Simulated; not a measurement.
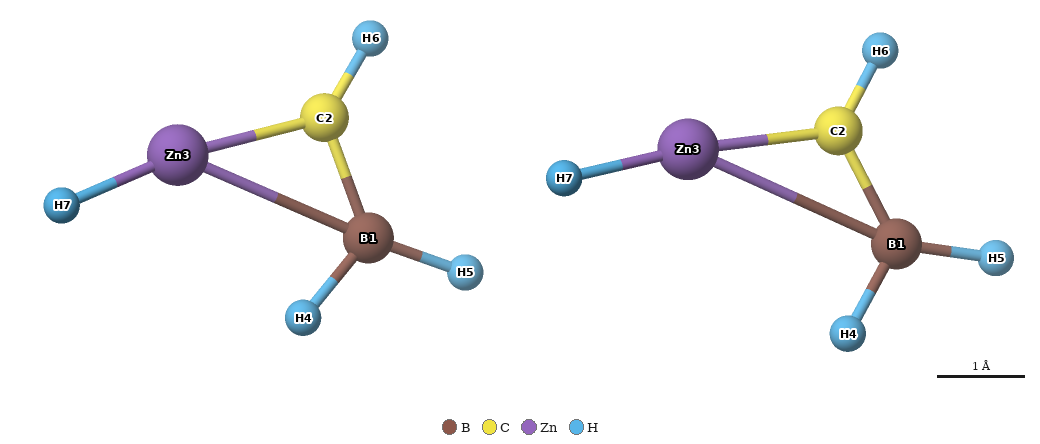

Two geometries of CH4BZn (charge −1), drawn at one scale. One is the start of a relaxation, the other its converged end. A ball-and-stick model, seen at a tilt.

Level of theory: RKS PBE0-D4/def2-TZVPD. Set-up: force threshold 0.005 eV/Å; at most 200 steps.

**Which geometry has the lower energy?**

The right one is the relaxed one. The largest move after the best rigid fit is that of H7, 0.37 Å. By element the largest moves are H 0.37 Å, C 0.18 Å, Zn 0.13 Å, B 0.12 Å. Near-neighbour distances that change, for instance: B1–Zn3 2.495 → 2.745 Å, B1–H4 1.258 → 1.230 Å, B1–H5 1.242 → 1.227 Å, C2–H6 1.102 → 1.090 Å. Among the angles between lasting bonds that change: B1–C2–Zn3 95.3° → 109.9°, Zn3–C2–H6 136.8° → 127.5°, B1–C2–H6 127.9° → 122.6°. The energy falls by 3.51 kJ/mol in 8 accepted moves (9 points after the start). Largest force component: 0.48 eV/Å at the start, 0.0019 eV/Å at the end. The line search rejected the trial step at point 8 of the run, counted from 0.

Cost: the PBE0-D4/def2-TZVPD run behind this (7 atoms in its input) took 59 s of wall time on 2 threads of Intel Xeon Platinum 8259CL. Command: `dft run in.yaml --threads 2 --pin off --events-out ev --progress --plain --max-ram 4352MiB`. The host was shared, so the time is rough. The program was a development build.
